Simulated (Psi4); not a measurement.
Energy and gradient calculation, with input and output: SnCl2F2 (charge +1)

System: SnCl2F2, charge +1, multiplicity 2.
Method: SVWN5/def2-SVP, UKS (Psi4 1.11).

The run did not end well. The geometry is that of the parent species in another charge or spin state. The geometry comes from this level: PBE0-D4/def2-TZVP.

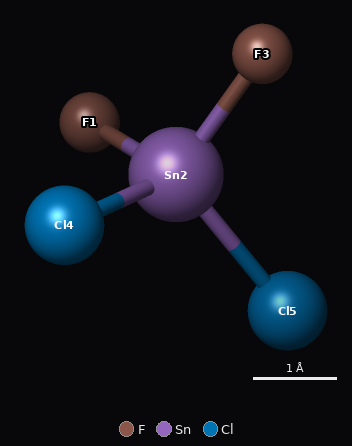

Fig. 1: The input geometry (ball-and-stick view, seen at an oblique angle; atoms are numbered from 1 in the order of the input). Sticks mark near contacts. Bond lengths as drawn: Cl–Sn 2.27 Å and F–Sn 1.89 Å.

Input file (calc.dat)
```
memory 2.2 GB

molecule molecule1 {
  1 2
  F     -0.25700275    -0.60187777     3.53662244
  Sn     0.05971535    -0.06916398     0.02570028
  F      2.85159672    -2.04128216    -0.98851574
  Cl    -3.47274970    -1.49855282    -1.94641791
  Cl     0.91273772     4.07179288    -0.70562373
  units bohr
  symmetry c1
  no_reorient
  no_com
}

set basis def2-SVP
set reference uks
set puream true
set e_convergence 1e-09
set d_convergence 1e-06
set scf_type pk
set dft_radial_points 99
set dft_spherical_points 590
set maxiter 150
set damping_percentage 30
set guess sap

e, wfn = gradient("scf", dft_functional={"name": "SVWN5", "x_functionals": {"LDA_X": {}}, "c_functionals": {"LDA_C_VWN": {}}}, return_wfn=True)
oeprop(wfn, "WIBERG_LOWDIN_INDICES", "MULLIKEN_CHARGES", "QUADRUPOLE", title="SCF")
print_variables()
```

Command:
```bash
psi4 -i calc.dat -o calc.out -n 1
```

Output
```
Psi4 1.11 release

gradient() will perform analytic gradient computation.

   => Loading Basis Set <=

    Name: DEF2-SVP
    Role: ORBITAL
    Keyword: BASIS

    !!!  WARNING: ECP capability is in beta. Please check occupations closely.  !!!

         ---------------------------------------------------------
                                   SCF
                              UKS Reference
                        1 Threads,   2098 MiB Core
         ---------------------------------------------------------

  ==> Geometry <==

    Molecular point group: c1
    Full point group: C1

    Geometry (in Bohr), charge = 1, multiplicity = 2:

       Center              X                  Y                   Z               Mass
    ------------   -----------------  -----------------  -----------------  -----------------
         F           -0.257002750000    -0.601877770000     3.536622440000    18.998403162730
         SN           0.059715350000    -0.069163980000     0.025700280000   119.902201630000
         F            2.851596720000    -2.041282160000    -0.988515740000    18.998403162730
         CL          -3.472749700000    -1.498552820000    -1.946417910000    34.968852682000
         CL           0.912737720000     4.071792880000    -0.705623730000    34.968852682000

  Running in c1 symmetry.

  Rotational constants: A =      0.07063  B =      0.04967  C =      0.04146 [cm^-1]
  Rotational constants: A =   2117.35798  B =   1489.15291  C =   1243.00054 [MHz]
  Nuclear repulsion =  435.160609086283159

  Charge       = 1
  Multiplicity = 2
  Electrons    = 73
  Nalpha       = 37
  Nbeta        = 36

  ==> Algorithm <==

  SCF Algorithm Type is PK.
  DIIS enabled.
  MOM disabled.
  Fractional occupation disabled.
  Guess Type is SAP.
  Energy threshold   = 1.00e-09
  Density threshold  = 1.00e-06
  Integral threshold = 1.00e-12

  ==> Primary Basis <==

  Basis Set: DEF2-SVP
    Blend: DEF2-SVP
    Number of shells: 38
    Number of basis functions: 90
    Number of Cartesian functions: 96
    Spherical Harmonics?: true
    Max angular momentum: 2

  Core potential: DEF2-SVP
    Number of shells: 4
    Number of ECP primitives: 18
    Number of ECP core electrons: 28
    Max angular momentum: 3

  ==> DFT Potential <==

   => LibXC <=

    Version 7.1.2

   => Composite Functional: SVWN5 <=

    Slater exchange
    Vosko, Wilk & Nusair (VWN5)

    Deriv               =              1
    GGA                 =          FALSE
    Meta                =          FALSE

    Exchange Hybrid     =          FALSE
    MP2 Hybrid          =          FALSE

   => Exchange Functionals <=

    1.0000         XC_LDA_X

   => Correlation Functionals <=

    1.0000     XC_LDA_C_VWN

   => LibXC Density Thresholds  <==

    XC_LDA_C_VWN:  1.00E-15
    XC_LDA_X:  1.00E-15

   => Molecular Quadrature <=

    Radial Scheme          =       TREUTLER
    Pruning Scheme         =           NONE
    Nuclear Scheme         =       TREUTLER

    Blocking Scheme        =         OCTREE
    BS radius alpha        =              1
    Pruning alpha          =              1
    Radial Points          =             99
    Spherical Points       =            590
    Total Points           =         275596
    Total Blocks           =           2112
    Max Points             =            256
    Max Functions          =             83
    Weights Tolerance      =       1.00E-15

  ==> Integral Setup <==

  Using in-core PK algorithm.
   Calculation information:
      Number of atoms:                   5
      Number of AO shells:              38
      Number of primitives:             83
      Number of atomic orbitals:        96
      Number of basis functions:        90

      Integral cutoff                 1.00e-12
      Number of threads:                 1

  Performing in-core PK
  Using 16773120 doubles for integral storage.
  We computed 208082 shell quartets total.
  Whereas there are 274911 unique shell quartets.

  ==> DiskJK: Disk-Based J/K Matrices <==

    J tasked:                  Yes
    K tasked:                   No
    wK tasked:                  No
    Memory [MiB]:             1454
    Schwarz Cutoff:          1E-12

  Cached 100.0% of DFT collocation blocks in 0.116 [GiB].

  Minimum eigenvalue in the overlap matrix is 2.6999072861E-02.
  Reciprocal condition number of the overlap matrix is 7.9775865742E-03.
    Using symmetric orthogonalization.

  ==> Pre-Iterations <==

  ==> SAP guess <==

   => Molecular Quadrature <=

    Radial Scheme          =       TREUTLER
    Pruning Scheme         =           NONE
    Nuclear Scheme         =       TREUTLER

    Blocking Scheme        =         OCTREE
    BS radius alpha        =              1
    Pruning alpha          =              1
    Radial Points          =             99
    Spherical Points       =            590
    Total Points           =         275596
    Total Blocks           =           2112
    Max Points             =            256
    Max Functions          =             83
    Weights Tolerance      =       1.00E-15

   -------------------------------------------------------
    Irrep   Nso     Nmo     Nalpha   Nbeta   Ndocc  Nsocc
   -------------------------------------------------------
     A         90      90      37      36      36       1
   -------------------------------------------------------
    Total      90      90      37      36      36       1
   -------------------------------------------------------

  ==> Iterations <==

                        Total Energy        Delta E     RMS |[F,P]|

   @UKS iter   1: -1139.00123363259672   -1.13900e+03   2.28645e-01 ADIIS
   @UKS iter   2: -1322.84544136354248   -1.83844e+02   4.60039e-02 ADIIS/DIIS/DAMP=30%
   @UKS iter   3: -1315.70203683912064    7.14340e+00   5.09302e-02 ADIIS/DIIS/DAMP=30%
   @UKS iter   4: -1324.16175387681187   -8.45972e+00   1.58301e-02 ADIIS/DIIS/DAMP=30%
   @UKS iter   5: -1325.07823163332705   -9.16478e-01   2.36205e-02 ADIIS/DIIS/DAMP=30%
   @UKS iter   6: -1328.95013342425341   -3.87190e+00   9.06152e-03 ADIIS/DIIS/DAMP=30%
   @UKS iter   7: -1328.59270754544423    3.57426e-01   4.26591e-03 ADIIS/DIIS/DAMP=30%
   @UKS iter   8: -1329.03594891594844   -4.43241e-01   4.42458e-03 ADIIS/DIIS/DAMP=30%
   @UKS iter   9: -1328.94446074769985    9.14882e-02   4.87292e-03 ADIIS/DIIS/DAMP=30%
   @UKS iter  10: -1329.02627767078002   -8.18169e-02   2.48744e-03 ADIIS/DIIS/DAMP=30%
[... 130 lines of further cycles ...]
   @UKS iter 141: -1329.05573269193815   -2.70292e-02   1.46398e-03 ADIIS/DIIS/DAMP=30%
   @UKS iter 142: -1329.04105264146006    1.46801e-02   1.77593e-03 ADIIS/DIIS/DAMP=30%
   @UKS iter 143: -1329.03230063160299    8.75201e-03   1.90923e-03 ADIIS/DIIS/DAMP=30%
   @UKS iter 144: -1329.04894750957601   -1.66469e-02   1.42793e-03 ADIIS/DIIS/DAMP=30%
   @UKS iter 145: -1329.05421333762706   -5.26583e-03   2.65139e-03 ADIIS/DIIS/DAMP=30%
   @UKS iter 146: -1329.04697308117102    7.24026e-03   1.41896e-03 ADIIS/DIIS/DAMP=30%
   @UKS iter 147: -1329.02906550310104    1.79076e-02   2.09759e-03 ADIIS/DIIS/DAMP=30%
   @UKS iter 148: -1329.07330514549676   -4.42396e-02   5.84751e-04 ADIIS/DIIS/DAMP=30%
   @UKS iter 149: -1329.02551754330125    4.77876e-02   2.45521e-03 ADIIS/DIIS/DAMP=30%
   @UKS iter 150: -1329.01476866450707    1.07489e-02   2.43164e-03 ADIIS/DIIS/DAMP=30%

PsiException: Could not converge SCF iterations in 150 iterations.

  Failed to converge.

psi4.driver.p4util.exceptions.SCFConvergenceError: Could not converge SCF iterations in 150 iterations.

Printing out the relevant lines from the Psithon --> Python processed input file:
    core.set_global_option("DFT_RADIAL_POINTS", 99)
    core.set_global_option("DFT_SPHERICAL_POINTS", 590)
    core.set_global_option("MAXITER", 150)
    core.set_global_option("DAMPING_PERCENTAGE", 30)
    core.set_global_option("GUESS", "sap")
--> e, wfn = gradient("scf", dft_functional={"name": "SVWN5", "x_functionals": {"LDA_X": {}}, "c_functionals": {"LDA_C_VWN": {}}}, return_wfn=True)
    oeprop(wfn, "WIBERG_LOWDIN_INDICES", "MULLIKEN_CHARGES", "QUADRUPOLE", title="SCF")
    print_variables()

!-------------------------------------------------------!
!                                                       !
!  Could not converge SCF iterations in 150 iterations. !
!                                                       !
!-------------------------------------------------------!

    Psi4 run time: 0:01:00.11
```

Outcome

| quantity | value |
| --- | --- |
| outcome | not converged |
| hardware | 1 thread of Intel Xeon (Granite Rapids), 32 GiB of memory available, shared host |
| wall time | 61 s |
| peak memory | 0.47 GiB |

What went wrong

The run did not converge: “Could not converge SCF iterations in 150 iterations.” Its last values aren't those of a finished run.
